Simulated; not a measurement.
# The MXene Nb2C1: bands and core levels, part 3 of 4

What would XPS and angle-resolved spectra of the MXene Nb2C1 look like?

DFT, PBE, plane-wave PAW, default files, scalar-relativistic (the session's first sound run).

So far, work function, upper face (eV): step 2 (relaxing the atoms) 4.53; step 3 (layer-resolved bands, DOS and potential) 4.53.

### Step 4. With spin–orbit coupling

This step: DFT, PBE, plane-wave PAW, default files, with spin-orbit coupling.

Spin–orbit coupling splits and shifts levels of heavy atoms, so the bands are solved again with spinors.

The input, input.yaml:

```yaml
crystal:
  lattice:
    - [6.2368488777, 0.0, 0.0]
    - [-3.1184244388, 5.4012695676, 0.0]
    - [0.0, 0.0, 17.4]
  atoms:
    - { symbol: Nb, position: [0.3333333333, 0.6666666667, 0.5681783911] }
    - { symbol: Nb, position: [0.3333333333, 0.1666666667, 0.5681783911] }
    - { symbol: Nb, position: [0.8333333333, 0.6666666667, 0.5681783911] }
    - { symbol: Nb, position: [0.8333333333, 0.1666666667, 0.5681783911] }
    - { symbol: C, position: [0.1666666667, 0.3333333333, 0.5] }
    - { symbol: C, position: [0.1666666667, 0.8333333333, 0.5] }
    - { symbol: C, position: [0.6666666667, 0.3333333333, 0.5] }
    - { symbol: C, position: [0.6666666667, 0.8333333333, 0.5] }
    - { symbol: Nb, position: [0.0, 0.0, 0.4318216089] }
    - { symbol: Nb, position: [0.0, 0.5, 0.4318216089] }
    - { symbol: Nb, position: [0.5, 0.0, 0.4318216089] }
    - { symbol: Nb, position: [0.5, 0.5, 0.4318216089] }
kpoints:
  mp_grid: { grid: [6, 6, 1] }
  band_path:
    path:
      - [0.3333333333333, 0.3333333333333, 0.0]
      - [0.0, 0.0, 0.0]
      - [0.5, 0.0, 0.0]
      - [0.3333333333333, 0.3333333333333, 0.0]
    npoints: 20
scf:
  occupations: { method: fermi_dirac, width: 0.05 }
  n_extra_bands: 24
hamiltonian:
  xc: pbe
  pseudopotentials: { kind: paw_fr }
output:
  forces: true
  write_potential: true
  volumetric_format: []
  fatbands: true
magnetization:
  noncollinear: true
  spin_orbit: true
```

Launch:

```console
dft run input.yaml --threads 4 --pin off --max-ram 14336MiB --backend cpu --events-out ev --progress --plain --runs-dir out
```

Numbers of over 12 decimals in the logs are rounded to 6 here.

What it wrote:

```text
[...]
non-collinear run that drives no moment, with spin-orbit: no starting moment large enough to seed its density (crystal.atoms[].spin), no starting occupations that ask for one, no magnetisation constraint and no magnetic field, so the semilocal B_xc is pinned to zero
Crystal: 12 atoms, lattice volume = 586.152 Å³
Basis set: ecut = 420 eV, 11471 PW (Γ), exchange–correlation on 90×90×240 points (8 copies of the dense FFT grid, shifted against one another)
Bands: 144, of which v1, the nominal top of the filled ones, is band 120 counted from 1 (119 counted from 0)
Symmetry: 48 space group operations + 48 with time reversal
[...]
k-points: 7 of 36
Projection manifold: j_resolved (fully-relativistic pseudo-atomic orbitals)
[...]
SCF iter   1: F=—  HF=-37450.106357 eV  |F-HF|=—  |Δ(HF+E_count)|=         —  Δρ=8.81e-2  dr2=1.09e2  dr2_m=0.00e0 (ungated)  ethr=3.10e-3  |M|=0.00e0 ∫|m|=0.00e0 μB  |m|>n=0.0e0 m-floor=0.0e0 τ_xc=0.0e0  β_m=1.00  ⟨swp⟩=8.6  Hψ=3025  notcnv=0  defer=2
[...]
spin=Noncollinear: LDOS preconditioning applied to the charge; magnetization (m_x, m_y, m_z) channels mix plain (no charge-response kernel on spin).
SCF iter   2: F=—  HF=-37435.767522 eV  |F-HF|=—  |Δ(HF+E_count)|=    1.43e1  Δρ=6.90e-2  dr2=4.88e1  dr2_m=0.00e0 (ungated)  ethr=3.10e-3  |M|=0.00e0 ∫|m|=0.00e0 μB  |m|>n=0.0e0 m-floor=0.0e0 τ_xc=0.0e0  β_m=0.80  ⟨swp⟩=5.9  Hψ=1562  notcnv=0  defer=24
[...]
SCF iter  10: F=-37426.263932 eV  HF=-37426.263932 eV  |F-HF|=7.08e-9  |Δ(HF+E_count)|=   2.68e-8  Δρ=1.09e-6  dr2=4.51e-9  dr2_m=0.00e0 (ungated)  ethr=8.33e-11  |M|=0.00e0 ∫|m|=0.00e0 μB  |m|>n=0.0e0 m-floor=0.0e0 τ_xc=0.0e0  ⟨swp⟩=20.7  Hψ=4533  notcnv=0
SCF 1 converged in 10 iterations: F = -37426.263932 eV  dr2 = 4.51e-9
[...]
SCF converged after 10 iterations
Magnetization: |M| = 0.0000 μB,  M = (+0.0000, +0.0000, +0.0000) μB
Absolute magnetization: 0.0000 μB (∫|m|)
  site 0: m = (+0.0000, +0.0000, +0.0000) μB, |m| = 0.0000 μB  (R = 0.89 Å)
  site 1: m = (+0.0000, +0.0000, +0.0000) μB, |m| = 0.0000 μB  (R = 0.89 Å)
  site 2: m = (+0.0000, +0.0000, +0.0000) μB, |m| = 0.0000 μB  (R = 0.89 Å)
  site 3: m = (+0.0000, +0.0000, +0.0000) μB, |m| = 0.0000 μB  (R = 0.89 Å)
  site 4: m = (+0.0000, +0.0000, +0.0000) μB, |m| = 0.0000 μB  (R = 0.89 Å)
  site 5: m = (+0.0000, +0.0000, +0.0000) μB, |m| = 0.0000 μB  (R = 0.89 Å)
  site 6: m = (+0.0000, +0.0000, +0.0000) μB, |m| = 0.0000 μB  (R = 0.89 Å)
  site 7: m = (+0.0000, +0.0000, +0.0000) μB, |m| = 0.0000 μB  (R = 0.89 Å)
  site 8: m = (+0.0000, +0.0000, +0.0000) μB, |m| = 0.0000 μB  (R = 0.89 Å)
  site 9: m = (+0.0000, +0.0000, +0.0000) μB, |m| = 0.0000 μB  (R = 0.89 Å)
  site 10: m = (+0.0000, +0.0000, +0.0000) μB, |m| = 0.0000 μB  (R = 0.89 Å)
  site 11: m = (+0.0000, +0.0000, +0.0000) μB, |m| = 0.0000 μB  (R = 0.89 Å)
Free energy (F): -37426.263932 eV
[...]
Internal energy: -37426.170937 eV  (E = F + TS)
E sigma→0 (E₀):  -37426.217435 eV
Entropy (-TS):   -0.092995 eV (-7.750 meV/atom)
Fermi energy:    1.914143 eV
[...]
--- Forces (eV/Å), atoms counted from 1 ---
  atom   1  Nb    -0.00000000     0.00000000    -0.00344571
  atom   2  Nb    -0.00000000     0.00000000    -0.00344571
  atom   3  Nb    -0.00000000     0.00000000    -0.00344571
  atom   4  Nb    -0.00000000     0.00000000    -0.00344571
  atom   5  C      0.00000000     0.00000000     0.00000000
  atom   6  C      0.00000000     0.00000000     0.00000000
  atom   7  C     -0.00000000     0.00000000     0.00000000
  atom   8  C     -0.00000000     0.00000000    -0.00000000
  atom   9  Nb     0.00000000    -0.00000000     0.00344571
  atom  10  Nb     0.00000000    -0.00000000     0.00344571
  atom  11  Nb     0.00000000    -0.00000000     0.00344571
  atom  12  Nb     0.00000000    -0.00000000     0.00344571
  max |Σ_I F_I| component: 6.65e-18 eV/Å
--- Band table (eV; the first three rows and the last of 7) ---
  k-point 0: bands = [... 116 lower, 2.1288, 2.1288, 2.1438, 2.1438, 2.1438, 2.1438, 2.1438, 2.1438, ... 20 higher]
  k-point 1: bands = [... 116 lower, 1.9238, 1.9238, 1.9238, 1.9238, 1.9828, 1.9828, 1.9828, 1.9828, ... 20 higher]
  k-point 2: bands = [... 116 lower, 1.6200, 1.6200, 1.6200, 1.6200, 2.0073, 2.0073, 2.1355, 2.1355, ... 20 higher]
  k-point 6: bands = [... 116 lower, 1.6503, 1.6503, 1.6503, 1.6503, 1.7827, 1.7827, 1.7827, 1.7827, ... 20 higher]
```

Run time: 19 min. Hardware: 4 threads of Arm Neoverse V1, shared host; peak memory 7.1 GiB.

This step gave:

```yaml
free_energy: -37426.2639 eV
energy_at_zero_smearing: -37426.2174 eV
smearing_term_ts: 0.09299 eV
fermi_energy: 1.914 eV
work_function_upper_face: 4.534 eV
work_function_lower_face: 4.534 eV
```

The electronic bands at the labelled points (eV, zero at the Fermi level; # counts the bands kept):

| point | #31 | #32 | #33 | #34 | #35 | #36 | #37 | #38 |
| --- | --- | --- | --- | --- | --- | --- | --- | --- |
| K | -0.26 | -0.26 | -0.13 | -0.13 | -0.13 | -0.13 | -0.13 | -0.13 |
| Γ | 0.23 | 0.23 | 0.23 | 0.23 | 0.23 | 0.23 | 1.31 | 1.31 |
| M | -0.49 | -0.49 | 0.55 | 0.55 | 0.55 | 0.55 | 0.62 | 0.62 |
| K | -0.26 | -0.26 | -0.13 | -0.13 | -0.13 | -0.13 | -0.13 | -0.13 |

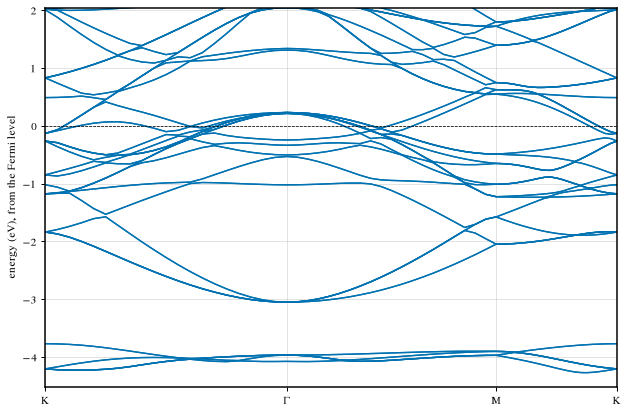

Electronic bands along the path.

The two runs compared:

| quantity | this run | base run | difference |
| --- | --- | --- | --- |
| work function, upper face (eV) | 4.5335 | 4.5316 | 0.00190 |
| work function, lower face (eV) | 4.5335 | 4.5316 | 0.00190 |

Of the bands kept, 14 cross the Fermi level on this path (spinor bands, one electron each).

### Step 5. Core holes

This step: DFT, PBE, plane-wave PAW, default files, scalar-relativistic.

One site of each element is chosen, so the run gives levels and no shifts between sites. Each chosen atom gets a core hole in a self-consistent pass of its own.

input.yaml: that of step 4 with these lines changed.

```diff
@@ -20,15 +20,8 @@
   mp_grid: { grid: [6, 6, 1] }
-  band_path:
-    path:
-      - [0.3333333333333, 0.3333333333333, 0.0]
-      - [0.0, 0.0, 0.0]
-      - [0.5, 0.0, 0.0]
-      - [0.3333333333333, 0.3333333333333, 0.0]
-    npoints: 20
 scf:
   occupations: { method: fermi_dirac, width: 0.05 }
-  n_extra_bands: 24
+  n_extra_bands: 11
 hamiltonian:
   xc: pbe
-  pseudopotentials: { kind: paw_fr }
+  pseudopotentials: { kind: paw }
 output:
@@ -37,5 +30,5 @@
   volumetric_format: []
-  fatbands: true
-magnetization:
-  noncollinear: true
-  spin_orbit: true
+  core_levels:
+    shells: { C: "1s", Nb: "3d" }
+    counted_from: fermi_level
+    add_spin: false
```

What it wrote:

```text
[...]
Crystal: 12 atoms, lattice volume = 586.152 Å³
Basis set: ecut = 420 eV, 11471 PW (Γ), exchange–correlation on 90×90×240 points (8 copies of the dense FFT grid, shifted against one another)
Bands: 71, of which v1, the nominal top of the filled ones, is band 60 counted from 1 (59 counted from 0)
Symmetry: 48 space group operations
[...]
k-points: 7 of 36
[...]
SCF iter   1: F=—  HF=-37418.256455 eV  |F-HF|=—  |Δ(HF+E_count)|=         —  Δρ=4.60e-3  dr2=1.23e-1  ethr=1.77e-3  ⟨swp⟩=8.4  Hψ=2239  notcnv=0  defer=1
[...]
SCF iter   8: F=-37418.241318 eV  HF=-37418.241318 eV  |F-HF|=3.04e-9  |Δ(HF+E_count)|=   5.79e-7  Δρ=2.08e-6  dr2=6.02e-8  ethr=8.33e-11  ⟨swp⟩=16.4  Hψ=4626  notcnv=0
SCF 1 converged in 8 iterations: F = -37418.241318 eV  dr2 = 6.02e-8
[...]
── core hole 1/2: 3d of Nb 0 ──
── 3d of Nb 0: 202.196 eV over the cell without the hole, in 12 iterations ──
── core hole 2/2: 1s of C 4 ──
── 1s of C 4: 282.551 eV over the cell without the hole, in 10 iterations ──
SCF converged after 8 iterations
Free energy (F): -37418.241318 eV
[...]
Internal energy: -37418.149205 eV  (E = F + TS)
E sigma→0 (E₀):  -37418.195262 eV
Entropy (-TS):   -0.092113 eV (-7.676 meV/atom)
Fermi energy:    1.915962 eV
[...]
--- Forces (eV/Å), atoms counted from 1 ---
  atom   1  Nb    -0.00000000     0.00000000    -0.00479506
  atom   2  Nb    -0.00000000     0.00000000    -0.00479506
  atom   3  Nb    -0.00000000     0.00000000    -0.00479506
  atom   4  Nb    -0.00000000     0.00000000    -0.00479506
  atom   5  C     -0.00000000    -0.00000000     0.00000000
  atom   6  C     -0.00000000     0.00000000     0.00000000
  atom   7  C      0.00000000     0.00000000     0.00000000
  atom   8  C      0.00000000     0.00000000    -0.00000000
  atom   9  Nb     0.00000000    -0.00000000     0.00479506
  atom  10  Nb     0.00000000    -0.00000000     0.00479506
  atom  11  Nb     0.00000000    -0.00000000     0.00479506
  atom  12  Nb     0.00000000    -0.00000000     0.00479506
  max |Σ_I F_I| component: 7.81e-18 eV/Å
--- Band table (eV; the first three rows and the last of 7) ---
  k-point 0: bands = [... 56 lower, 2.1329, 2.1329, 2.1329, 2.1479, 2.1479, 2.1479, 3.2308, 3.2308, ... 7 higher]
  k-point 1: bands = [... 56 lower, 1.8164, 1.9144, 1.9285, 1.9285, 1.9851, 1.9851, 3.0263, 3.1674, ... 7 higher]
  k-point 2: bands = [... 56 lower, 1.3531, 1.5083, 1.6211, 1.6211, 2.0098, 2.1285, 2.7017, 2.7017, ... 7 higher]
  k-point 6: bands = [... 56 lower, 1.0645, 1.6585, 1.6585, 1.6585, 1.7741, 1.7741, 1.7741, 2.4000, ... 7 higher]
--- Core levels from the Fermi level (as output.core_levels.counted_from types it; a hole's nearest image at 6.2 Å) ---
  the holes have no spin, as output.core_levels.add_spin types it
  atom         alike  shell      binding/eV   shift/eV difference/eV images/eV   SCF
  Nb 0             8     3d         202.196     +0.000       202.196         –    12
  C 4              4     1s         282.551     +0.000       282.551         –    10
  the dataset of Nb with a 3d hole: scattering error 0.003 eV; free atom: scalar-relativistic, large and small components
  the two lines of Nb's 3d: 3d3/2 +1.656 eV and 3d5/2 -1.104 eV off its levels, 2 : 3 in strength
  the dataset of C with a 1s hole: scattering error 0.003 eV (0.001 eV in the local channel); free atom: scalar-relativistic, large and small components
```

Elapsed: 25 s, on 4 threads; peak memory 1.4 GiB.

This step gave:

```
free energy               : -37418.2413 eV
energy at zero smearing   : -37418.1953 eV
smearing term TS          : 0.09211 eV
Fermi energy              : 1.916 eV
work function, upper face : 4.532 eV
work function, lower face : 4.532 eV
```

Each level is the free energy with the hole less that without it. The electron goes to the Fermi level, so the difference is a binding energy from E_F. The hole's nearest image is 6.2 Å away, and the holes carry no spin, so absolute levels are rough.

| atom | region | shell | level (eV) | shift (eV) | j lines (eV) | doubts |
| --- | --- | --- | --- | --- | --- | --- |
| Nb1 | layer 1 | 3d | 202.20 | - | 203.85 / 201.09 | - |
| C5 | layer 2 | 1s | 282.55 | - | - | - |

Levels of p, d and f shells are means over their two j lines, weighted by degeneracy; the splitting comes from the atom's own solve. 

### Step 6. Density and potential on the grid

The density, the localisation function and the potential are written on the grid, to look at the bonding.

input.yaml: that of step 5 with these lines changed.

```diff
@@ -28,7 +28,5 @@
   forces: true
+  write_density: true
   write_potential: true
-  volumetric_format: []
-  core_levels:
-    shells: { C: "1s", Nb: "3d" }
-    counted_from: fermi_level
-    add_spin: false
+  elf: true
+  volumetric_format: npy
```

What it wrote:

```text
[...]
Crystal: 12 atoms, lattice volume = 586.152 Å³
Basis set: ecut = 420 eV, 11471 PW (Γ), exchange–correlation on 90×90×240 points (8 copies of the dense FFT grid, shifted against one another)
Bands: 71, of which v1, the nominal top of the filled ones, is band 60 counted from 1 (59 counted from 0)
Symmetry: 48 space group operations
[...]
k-points: 7 of 36
[...]
SCF iter   1: F=—  HF=-37418.256455 eV  |F-HF|=—  |Δ(HF+E_count)|=         —  Δρ=4.60e-3  dr2=1.23e-1  ethr=1.77e-3  ⟨swp⟩=8.4  Hψ=2239  notcnv=0  defer=1
[...]
SCF iter   8: F=-37418.241318 eV  HF=-37418.241318 eV  |F-HF|=3.04e-9  |Δ(HF+E_count)|=   5.79e-7  Δρ=2.08e-6  dr2=6.02e-8  ethr=8.33e-11  ⟨swp⟩=16.4  Hψ=4626  notcnv=0
SCF 1 converged in 8 iterations: F = -37418.241318 eV  dr2 = 6.02e-8
[...]
SCF converged after 8 iterations
Free energy (F): -37418.241318 eV
[...]
Internal energy: -37418.149205 eV  (E = F + TS)
E sigma→0 (E₀):  -37418.195262 eV
Entropy (-TS):   -0.092113 eV (-7.676 meV/atom)
Fermi energy:    1.915962 eV
[...]
--- Forces (eV/Å), atoms counted from 1 ---
  atom   1  Nb    -0.00000000     0.00000000    -0.00479506
  atom   2  Nb    -0.00000000     0.00000000    -0.00479506
  atom   3  Nb    -0.00000000     0.00000000    -0.00479506
  atom   4  Nb    -0.00000000     0.00000000    -0.00479506
  atom   5  C     -0.00000000    -0.00000000     0.00000000
  atom   6  C     -0.00000000     0.00000000     0.00000000
  atom   7  C      0.00000000     0.00000000     0.00000000
  atom   8  C      0.00000000     0.00000000    -0.00000000
  atom   9  Nb     0.00000000    -0.00000000     0.00479506
  atom  10  Nb     0.00000000    -0.00000000     0.00479506
  atom  11  Nb     0.00000000    -0.00000000     0.00479506
  atom  12  Nb     0.00000000    -0.00000000     0.00479506
  max |Σ_I F_I| component: 7.81e-18 eV/Å
--- Band table (eV; the first three rows and the last of 7) ---
  k-point 0: bands = [... 56 lower, 2.1329, 2.1329, 2.1329, 2.1479, 2.1479, 2.1479, 3.2308, 3.2308, ... 7 higher]
  k-point 1: bands = [... 56 lower, 1.8164, 1.9144, 1.9285, 1.9285, 1.9851, 1.9851, 3.0263, 3.1674, ... 7 higher]
  k-point 2: bands = [... 56 lower, 1.3531, 1.5083, 1.6211, 1.6211, 2.0098, 2.1285, 2.7017, 2.7017, ... 7 higher]
  k-point 6: bands = [... 56 lower, 1.0645, 1.6585, 1.6585, 1.6585, 1.7741, 1.7741, 1.7741, 2.4000, ... 7 higher]
```

Wall time 6 s (4 threads); peak memory 1.3 GiB; 23 s of CPU time.

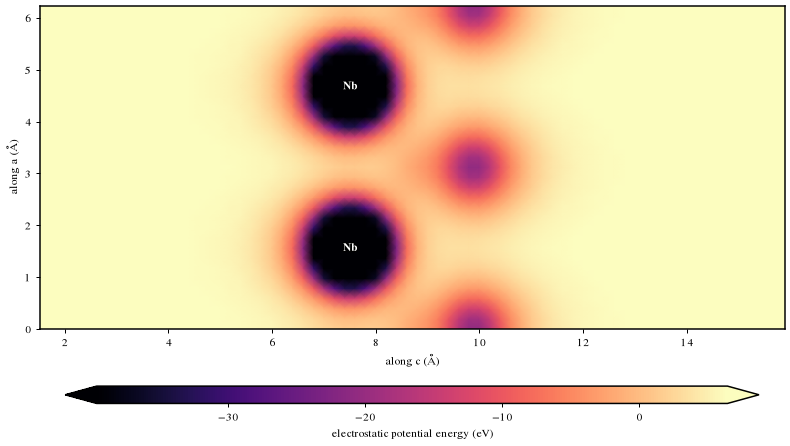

Electrostatic potential energy in the ca plane at fractional y = 0.000, with atoms of Nb within 0.2 Å of it. With pseudopotentials it is smooth inside the atoms' cores, unlike the true potential. The map starts off the cell's origin, so that atoms lie inside it. The far vacuum is left out of the map.

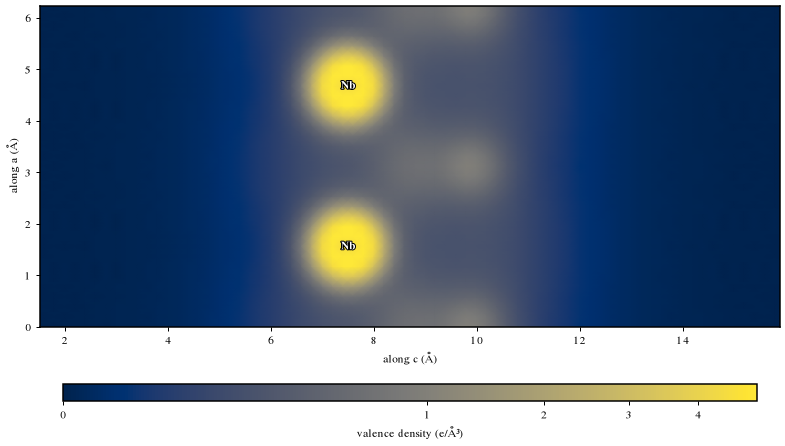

Valence density in the ca plane at fractional y = 0.000, with atoms of Nb within 0.2 Å of it. It is the smooth field of the valence electrons, not physical close to the nuclei. The map starts off the cell's origin, so that atoms lie inside it. The colour scale is stretched toward low values. The far vacuum is left out of the map.

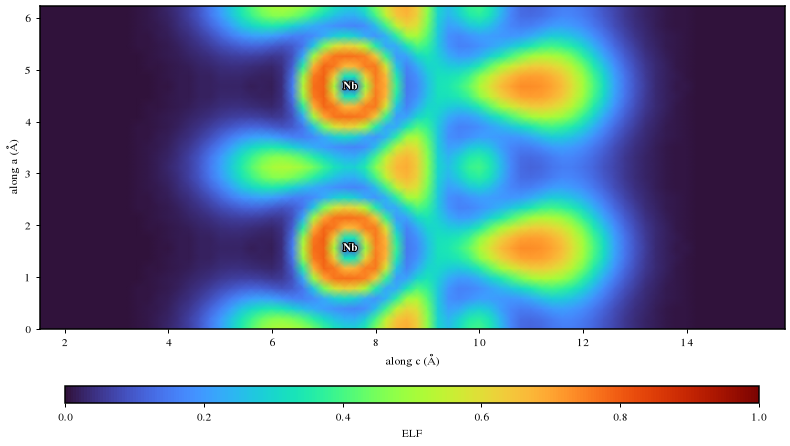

ELF in the ca plane at fractional y = 0.000, with atoms of Nb within 0.2 Å of it. It is the smooth field of the valence electrons, not physical close to the nuclei. The map starts off the cell's origin, so that atoms lie inside it. The far vacuum is left out of the map.

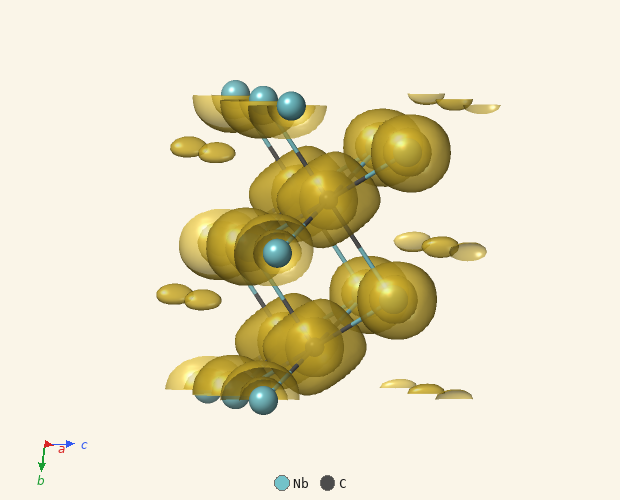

Surface of ELF = 0.71. Bonds to atoms that aren't drawn are left out.

(Part 3 of 4 ends here.)

[Logs are printed without paths, hosts, clocks, repeated set-up lines and the standing remarks that a program may print on its own settings, such as how far it seeks lower states.]

[Hosts, paths, dates, database ids (printed as entryN), source tags and the programs' standing remarks are cut or masked in the printed files.]

[Maps of the electrostatic potential energy from the program leave out the sawtooth potential of an applied field or a dipole correction, so their vacuum need not be flat; work functions include it.]
